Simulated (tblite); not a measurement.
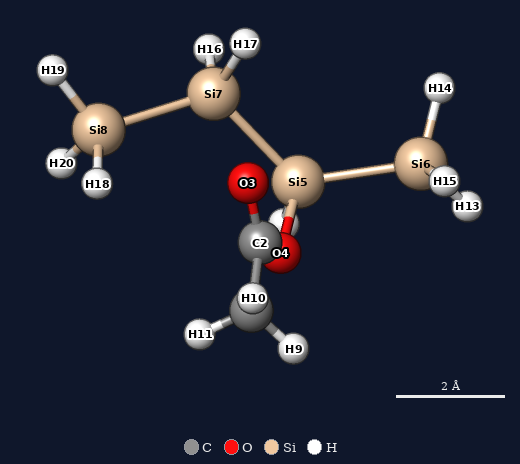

The structure (ball-and-stick view, seen at a tilt; atoms are numbered from 1 in the order of the input). Bond lengths as drawn: C–C 1.50 Å, C–H 1.09 Å, C–O 1.21 to 1.31 Å, H–Si 1.46 to 1.48 Å, O–Si 1.71 Å and Si–Si 2.32 to 2.33 Å.

# Frequency calculation, with input and output: C$_{2}$H$_{12}$O$_{2}$Si$_{4}$

System: C$_{2}$H$_{12}$O$_{2}$Si$_{4}$.
Method: GFN2-xTB harmonic vibrations, gas phase (tblite 0.8.0).

It belongs to a series of runs on one base structure; here: H on Si replaced by OCOCH3.

### Input file
```
{"job": {"kind": "ir", "xc": "GFN2-xTB", "basis": "xTB"}, "charge": 0, "multiplicity": 1}
C      2.306515    -1.775541    -0.335502
C      1.202942    -0.791025    -0.060102
O      0.614532    -0.719406     0.996901
O      0.911874    -0.020376    -1.073146
Si    -0.249571     1.226915    -0.922133
Si     1.049554     3.058578    -0.317161
Si    -1.934551     0.395576     0.447796
Si    -2.471749    -1.853990     0.295617
H      3.070290    -1.315512    -0.956608
H      2.728545    -2.131146     0.599920
H      1.885096    -2.619921    -0.879318
H     -0.553324     1.232018    -2.364115
H      1.593707     3.824262    -1.446496
H      0.258522     4.003968     0.476396
H      2.214962     2.683253     0.495559
H     -3.134011     1.195228     0.092197
H     -1.663830     0.818471     1.828691
H     -1.315612    -2.745466     0.406634
H     -3.437743    -2.291875     1.308688
H     -3.081295    -2.163334    -1.006551
```

The first line tells a small driver script what to run in tblite; the rest is the geometry in Å.

Launched with:
```bash
OMP_NUM_THREADS=1 python <driver script> task.json out
```

### What the program printed
```
mode    cm-1     km/mol
  1     -62.1      0.06
  2     -25.6      1.96
  3       3.4      0.33
  4      35.3      0.40
  5      48.0      0.52
  6      59.6      0.63
  7      73.5      2.37
  8      98.8      2.28
  9     120.2      2.18
 10     190.9     14.71
 11     202.8     14.22
 12     331.4     38.59
 13     369.1      3.24
 14     374.5     20.65
 15     416.9     56.41
 16     441.7     28.39
 17     448.2      3.19
 18     463.8     11.82
 19     469.7      4.55
 20     505.3     38.70
 21     535.7    520.86
 22     565.6     17.61
 23     578.1    216.99
 24     588.0     31.42
 25     648.2    293.61
 26     679.4     29.15
 27     728.2    235.77
 28     775.5    794.00
 29     790.2    294.62
 30     799.7     89.32
 31     814.2    110.37
 32     823.1    118.86
 33     829.3    181.75
 34     848.5    188.85
 35     963.7     19.87
 36    1001.8     30.88
 37    1012.6     21.73
 38    1271.8    387.48
 39    1364.9     59.78
 40    1443.0     10.14
 41    1446.5     11.78
 42    1715.2    286.63
 43    2060.3    309.99
 44    2136.2    143.68
 45    2180.0      7.67
 46    2196.6    277.00
 47    2206.0    707.61
 48    2211.1    179.13
 49    2222.6    347.22
 50    2235.9    280.29
 51    2248.8    292.27
 52    3014.4      3.16
 53    3043.7      2.77
 54    3058.9      7.40
```

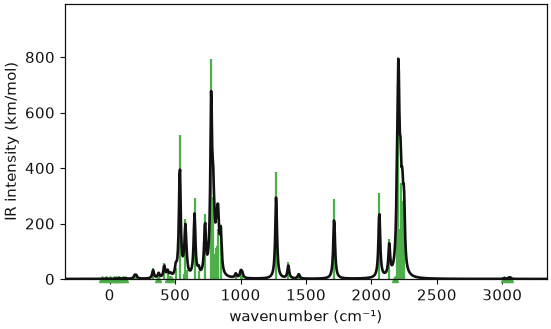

Harmonic infrared spectrum, unscaled: sticks (degenerate modes added up, dark ones marked on the axis) with a Lorentzian envelope of 16 cm⁻¹ full width, scaled to the tallest stick; imaginary modes are drawn at negative wavenumbers. 54 modes from 62i to 3059 cm⁻¹, 2 imaginary beyond 8i (62i, 26i cm⁻¹): not a minimum. The strongest line is at 776 cm⁻¹ (794 km/mol).

### Key numbers

```json
{"quantity": "outcome", "value": "converged"}
{"quantity": "total energy", "value": "−693.5926 eV"}
{"quantity": "zero-point energy", "value": "76.7540 kcal/mol"}
{"quantity": "hardware", "value": "1 CPU thread, shared host"}
{"quantity": "wall time", "value": "2.1 s"}
{"quantity": "peak memory", "value": "0.18 GiB"}
```

Hardware: one thread of Arm Neoverse N1. The machine was shared with other jobs.
